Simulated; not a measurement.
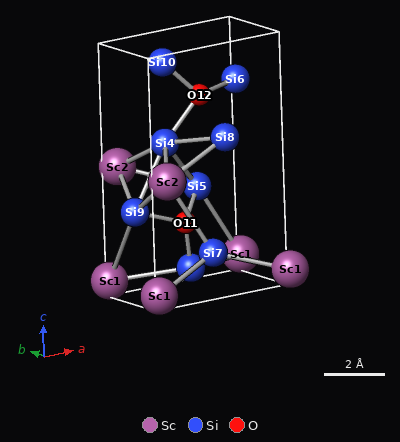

**Figure 1.** The structure as given in the input (ball-and-stick view of the cell of the calculation, seen slightly off an axis; atoms are numbered from 1 in the order of the input). An atom can appear more than once, as a periodic image.

## What a change does: single-point calculation on ScSi₄O

System: ScSi₄O (12 atoms in the cell).
Method of run 1: DFT PBE, scalar-relativistic, plane waves, PAW, spin-polarised.

The structure was made by a generator, so it may or may not be a known phase. Text and figures count atoms from 1; the logs count them from 0 in places.

### Input, run 1
```yaml
crystal:
  lattice:
    - [4.7734169912, 0.0, 0.0]
    - [0.0352455769, 5.0400401765, 0.0]
    - [1.3283262371, 0.8153392431, 8.4134244355]
  atoms:
    - { symbol: Sc, position: [0.0208583658, 0.980409273, 0.0593617088] }
    - { symbol: Sc, position: [0.1264223969, 0.0283551653, 0.497116864] }
    - { symbol: Si, position: [0.5368954683, 0.7027212343, 0.0734067895] }
    - { symbol: Si, position: [0.304173773, 0.524967449, 0.6027436649] }
    - { symbol: Si, position: [0.6436965449, 0.8068698862, 0.3784024153] }
    - { symbol: Si, position: [0.9185689429, 0.6973068402, 0.7805802846] }
    - { symbol: Si, position: [0.4972056855, 0.1360832676, 0.1707907568] }
    - { symbol: Si, position: [0.595426719, 0.0817247033, 0.6204573957] }
    - { symbol: Si, position: [0.0544641092, 0.511940994, 0.3548114854] }
    - { symbol: Si, position: [0.279816576, 0.4574209152, 0.9276076676] }
    - { symbol: O, position: [0.4513639487, 0.5586960866, 0.2695330889], spin: 1.0 }
    - { symbol: O, position: [0.5711074697, 0.5135041854, 0.7651878784], spin: 1.0 }
basis:
  ecutwfc: 420
kpoints:
  mp_grid: { grid: [4, 4, 2] }
hamiltonian:
  xc: pbe
scf:
  occupations: { method: gaussian, width: 0.1 }
  lower_state_search: "off"
output:
  forces: true
  stress: true
  eigenvalues: true
  populations: true
magnetization:
  spin_polarized: true
```

Command:
```bash
dft run input.yaml --threads 1 --pin off --max-ram 2560MiB --backend cpu --events-out ev --progress --plain --runs-dir out
```

Hardware: 1 thread of Intel Xeon @ 2.50GHz (Skylake/Cascade Lake), 189 GiB of memory available, shared host.

### Output, shortened to warnings, some set-up lines, iterations and results (run 1)
```
WARN: the starting moments were not kept: the SCF closed with an absolute magnetisation of 2.3e-5 μB, where they sum to 2 μB in size (2 sites). That is at most 0.1 of that sum. Measured as dr2_m measures the in/out step, that magnetisation stands 1.6e-11 eV from none, at or under the dr2_threshold of 1.0e-7 eV: it is no larger than a step whose dr2_m would equal this threshold. The system may …
Basis set: ecut = 420 eV, 3935 PW (Γ), exchange–correlation on 64×72×120 points (8 copies of the dense FFT grid, shifted against one another)
Symmetry: 1 space group operations
k-points: 20 of 32 (time reversal used)
Initial density: superposition of atomic densities (chi_scale 0.1, normalization cell, long waves kept (reshape's long-wave potential 0.19 eV rms))
[...]
SCF iter   1: F=—  HF=-10511.530083 eV  |F-HF|=—  |Δ(HF+E_count)|=         —  Δρ=1.24e-1 (↑1.24e-1 ↓1.04e-1)  dr2=2.54e2  dr2_m=5.29e-1  M=0.984 μB ∫|m|=1.234 μB  β_m=0.30  …
SCF iter   2: F=—  HF=-10493.520461 eV  |F-HF|=—  |Δ(HF+E_count)|=    1.80e1  Δρ=4.15e-2 (↑3.04e-2 ↓4.15e-2)  dr2=1.01e1  dr2_m=7.27e-1  M=0.229 μB ∫|m|=0.512 μB  β_m=0.30  …
SCF iter   3: F=—  HF=-10492.363757 eV  |F-HF|=—  |Δ(HF+E_count)|=    1.16e0  Δρ=2.66e-2 (↑2.29e-2 ↓2.66e-2)  dr2=6.03e0  dr2_m=4.20e-1  M=0.200 μB ∫|m|=0.432 μB  β_m=0.30  …
SCF iter   4: F=—  HF=-10490.929382 eV  |F-HF|=—  |Δ(HF+E_count)|=    1.43e0  Δρ=1.96e-2 (↑1.96e-2 ↓1.03e-2)  dr2=1.65e0  dr2_m=2.58e-1  M=0.167 μB ∫|m|=0.350 μB  β_m=0.30  …
SCF iter   5: F=—  HF=-10490.729042 eV  |F-HF|=—  |Δ(HF+E_count)|=   2.00e-1  Δρ=1.04e-2 (↑1.04e-2 ↓9.83e-3)  dr2=1.72e-1  dr2_m=1.63e-1  M=0.117 μB ∫|m|=0.271 μB  β_m=0.30  …
[... 8 lines ...]
SCF iter  14: F=—  HF=-10490.789077 eV  |F-HF|=—  |Δ(HF+E_count)|=   3.13e-7  Δρ=6.50e-6 (↑5.49e-6 ↓6.50e-6)  dr2=4.15e-7  dr2_m=1.14e-8  M=-0.000 μB ∫|m|=0.000 μB  β_m=0.88  …
SCF iter  15: F=-10490.789077 eV  HF=-10490.789077 eV  |F-HF|=1.23e-8  |Δ(HF+E_count)|=   8.18e-8  Δρ=2.03e-6 (↑2.03e-6 ↓1.86e-6)  dr2=3.61e-8  dr2_m=2.20e-9  M=-0.000 μB …
SCF iter  16: F=-10490.789077 eV  HF=-10490.789077 eV  |F-HF|=2.73e-8  |Δ(HF+E_count)|=   8.61e-9  Δρ=1.37e-6 (↑1.37e-6 ↓1.25e-6)  dr2=3.05e-8  dr2_m=1.18e-10  M=-0.000 μB …
SCF iter  17: F=-10490.789077 eV  HF=-10490.789077 eV  |F-HF|=9.09e-11  |Δ(HF+E_count)|=   2.86e-9  Δρ=2.43e-7 (↑2.43e-7 ↓2.22e-7)  dr2=4.29e-10  dr2_m=4.07e-11  M=-0.000 μB …
SCF 1 converged in 17 iterations: F = -10490.789077 eV  dr2 = 4.29e-10
SCF converged after 17 iterations
Magnetization: -0.0000 μB (33.0000 up, 33.0000 down)
Absolute magnetization: 0.0000 μB (∫|ρ↑−ρ↓|, with the PAW one-centre terms)
Spin contamination: 0.0000 ħ² per cell (⟨S²⟩ above its minimum at these occupations)
Per-site moments (μB) at R_I (Å): [(-9.469503646182862e-7, 1.102970430030855), (-2.5431422088825283e-6, 1.077669806570523), (-9.089462805399222e-8, 0.7223468226685326), (-1.0081979006184728e-7, 0.8344609961719545), (6.2644960153534946e-9, 0.8021438687937555), (-8.063678832359856e-8, …
Free energy (F): -10490.789077 eV
Harris-Foulkes:  -10490.789077 eV  (|F-HF|=9.09e-11)
Internal energy: -10490.762635 eV  (E = F + TS)
E sigma→0 (E₀):  -10490.775856 eV
Entropy (-TS):   -0.026442 eV (-2.203 meV/atom)
Fermi energy:    8.354734 eV
--- Per-component energies (eV) ---
  E_band       = -294.332792
  E_kinetic    = 1201.313697
  E_local      = -3112.796096  (includes V_loc(G=0)·N_el)
  E_nonlocal   = 464.779844
  E_hartree    = 1148.792237
  E_xc         = -800.541050
  E_vxc        = -824.475937  (∫ρ·V_xc dr)
  E_paw        = -6326.200139  (= ΣΔE_a)
  E_vpaw       = -320.743457  (= ΣTr[D̂ρ^β])
  E_aug_tail   = 0.004887  (compensation charges beyond the density's cutoff)
  E_ewald      = -3066.116016
  E_smearing   = -0.026442  (= −TS)
  E_closure    = 0.000000  (closes the sum)
  Σ components = -10490.789077   (vs F -10490.789077, Δ=0.00e0)
--- Forces (eV/Å), atoms counted from 1 ---
  atom   1  Sc     0.07021873    -0.07564930    -0.41637264
  atom   2  Sc     0.07629880    -0.10636342     0.05858995
  atom   3  Si     0.14086041     0.24133929    -0.12719415
  atom   4  Si     0.13288943    -0.06157962    -0.65000252
  atom   5  Si    -0.13797134     0.07618543     0.17125326
  atom   6  Si    -0.74612338     0.15051412     0.32491954
  atom   7  Si    -0.13801662    -0.12730036    -0.11603127
  atom   8  Si    -0.22882539     0.00918930     0.14837202
  atom   9  Si     0.39806672     0.02011699     0.05527299
  atom  10  Si     0.00171598    -0.07130372     0.09657626
  atom  11  O      0.00875354     0.03981990     0.30878914
  atom  12  O      0.42213398    -0.09496982     0.14582599
  max |Σ_I F_I| component: 1.43e-6 eV/Å
--- Stress (GPa, compression-positive) ---
       -2.115019      -0.513022      -0.333312
       -0.513023       1.799559       0.737782
       -0.333311       0.737781       0.595093
  P = ⅓ Tr σ = 0.0932 GPa (0.932 kbar)
[...]
```

For run 2 the input was changed thus:
```diff
-    - { symbol: O, position: [0.4513639487, 0.5586960866, 0.2695330889], spin: 1.0 }
-    - { symbol: O, position: [0.5711074697, 0.5135041854, 0.7651878784], spin: 1.0 }
+    - { symbol: O, position: [0.4513639487, 0.5586960866, 0.2695330889] }
+    - { symbol: O, position: [0.5711074697, 0.5135041854, 0.7651878784] }
-  populations: true
-magnetization:
-  spin_polarized: true
```

Predict how the results change.

The energy is the same within 0.01 meV per atom. The SCF takes 8 iterations against 17. On the same kind of shared host run 2 took about 0.28 times as long. The two runs start from different initial densities, which also moves the count.

### Output, shortened to warnings, some set-up lines, iterations and results (run 2)
```
Basis set: ecut = 420 eV, 3935 PW (Γ), exchange–correlation on 64×72×120 points (8 copies of the dense FFT grid, shifted against one another)
Symmetry: 1 space group operations
k-points: 20 of 32 (time reversal used)
Initial density: superposition of atomic densities (neutral atoms: chi_scale 0, normalization atom), corrected by the library's trained network
[...]
SCF iter   1: F=—  HF=-10490.798251 eV  |F-HF|=—  |Δ(HF+E_count)|=         —  Δρ=5.34e-3  dr2=7.30e-2  ethr=1.77e-3  ⟨swp⟩=7.0  Hψ=4270  notcnv=0
SCF iter   2: F=—  HF=-10490.792461 eV  |F-HF|=—  |Δ(HF+E_count)|=   5.79e-3  Δρ=3.13e-3  dr2=2.78e-2  ethr=1.11e-4  ⟨swp⟩=1.0  Hψ=1060  notcnv=0
SCF iter   3: F=—  HF=-10490.788984 eV  |F-HF|=—  |Δ(HF+E_count)|=   3.48e-3  Δρ=5.07e-4  dr2=7.28e-4  ethr=4.21e-5  ⟨swp⟩=2.5  Hψ=1165  notcnv=0
SCF iter   4: F=—  HF=-10490.788971 eV  |F-HF|=—  |Δ(HF+E_count)|=   1.22e-5  Δρ=1.97e-4  dr2=1.53e-4  ethr=1.10e-6  ⟨swp⟩=2.8  Hψ=1343  notcnv=0
SCF iter   5: F=—  HF=-10490.788979 eV  |F-HF|=—  |Δ(HF+E_count)|=   7.99e-6  Δρ=6.51e-5  dr2=2.01e-5  ethr=2.32e-7  ⟨swp⟩=2.6  Hψ=1282  notcnv=0
SCF iter   6: F=—  HF=-10490.789076 eV  |F-HF|=—  |Δ(HF+E_count)|=   9.67e-5  Δρ=3.09e-5  dr2=3.76e-6  ethr=3.05e-8  ⟨swp⟩=2.0  Hψ=1202  notcnv=0
SCF iter   7: F=—  HF=-10490.789077 eV  |F-HF|=—  |Δ(HF+E_count)|=   4.92e-7  Δρ=1.06e-5  dr2=3.94e-7  ethr=5.70e-9  ⟨swp⟩=2.0  Hψ=1191  notcnv=0
SCF iter   8: F=-10490.789077 eV  HF=-10490.789077 eV  |F-HF|=1.54e-8  |Δ(HF+E_count)|=   7.81e-8  Δρ=3.51e-6  dr2=5.32e-8  ethr=1.52e-10  ⟨swp⟩=11.3  Hψ=3913  notcnv=0
SCF 1 converged in 8 iterations: F = -10490.789077 eV  dr2 = 5.32e-8
SCF converged after 8 iterations
Free energy (F): -10490.789077 eV
Harris-Foulkes:  -10490.789077 eV  (|F-HF|=1.54e-8)
Internal energy: -10490.762635 eV  (E = F + TS)
E sigma→0 (E₀):  -10490.775856 eV
Entropy (-TS):   -0.026442 eV (-2.203 meV/atom)
Fermi energy:    8.354713 eV
--- Per-component energies (eV) ---
  E_band       = -294.334274
  E_kinetic    = 1201.313999
  E_local      = -3112.799418  (includes V_loc(G=0)·N_el)
  E_nonlocal   = 464.780306
  E_hartree    = 1148.794994
  E_xc         = -800.541035
  E_vxc        = -824.475917  (∫ρ·V_xc dr)
  E_paw        = -6326.200352  (= ΣΔE_a)
  E_vpaw       = -320.743853  (= ΣTr[D̂ρ^β])
  E_aug_tail   = 0.004887  (compensation charges beyond the density's cutoff)
  E_ewald      = -3066.116016
  E_smearing   = -0.026442  (= −TS)
  E_closure    = -0.000000  (closes the sum)
  Σ components = -10490.789077   (vs F -10490.789077, Δ=0.00e0)
--- Forces (eV/Å), atoms counted from 1 ---
  atom   1  Sc     0.07025699    -0.07571345    -0.41624892
  atom   2  Sc     0.07631334    -0.10637973     0.05848857
  atom   3  Si     0.14085203     0.24135073    -0.12715253
  atom   4  Si     0.13291141    -0.06156643    -0.65000397
  atom   5  Si    -0.13797033     0.07621334     0.17125889
  atom   6  Si    -0.74613598     0.15049420     0.32490693
  atom   7  Si    -0.13805339    -0.12734098    -0.11599175
  atom   8  Si    -0.22882413     0.00918655     0.14834785
  atom   9  Si     0.39807667     0.02011829     0.05527757
  atom  10  Si     0.00173455    -0.07128047     0.09658577
  atom  11  O      0.00877399     0.03982608     0.30873780
  atom  12  O      0.42214040    -0.09501436     0.14581914
  max |Σ_I F_I| component: 1.06e-4 eV/Å
--- Stress (GPa, compression-positive) ---
       -2.115062      -0.513050      -0.333367
       -0.513051       1.799520       0.737794
       -0.333366       0.737793       0.594987
  P = ⅓ Tr σ = 0.0931 GPa (0.931 kbar)
```

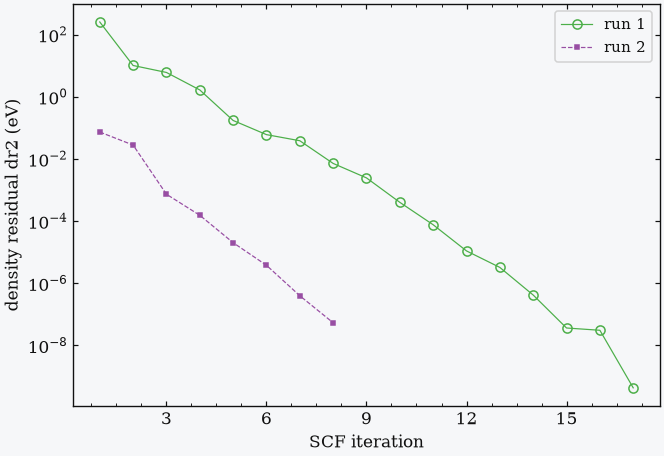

**Figure 2.** Convergence of the two runs: density residual dr2 against the SCF iteration. Run 1 takes 17 iterations in all, and run 2 takes 8.

### The two runs side by side

| quantity | run 1 | run 2 |
| --- | --- | --- |
| outcome | converged | converged |
| free energy per atom (eV) | −874.2324 | −874.2324 |
| energy per atom, smearing taken to zero (eV) | −874.2313 | −874.2313 |
| gap on the mesh (eV) | 0.00 | 0.00 |
| net moment of the cell (μB) | 0.00 | – |
| absolute moment of the cell (μB) | 0.00 | – |
| pressure (GPa) | 0.09 | 0.09 |
| largest force (eV/Å) | 0.828 | 0.828 |
| SCF iterations | 17 | 8 |
| irreducible k-points | 20 | 20 |
| plane waves at Γ | 3935 | 3935 |
| wall time (shared host) | 96 s | 27 s |

For run 1: Warnings: some starting moments were not kept.
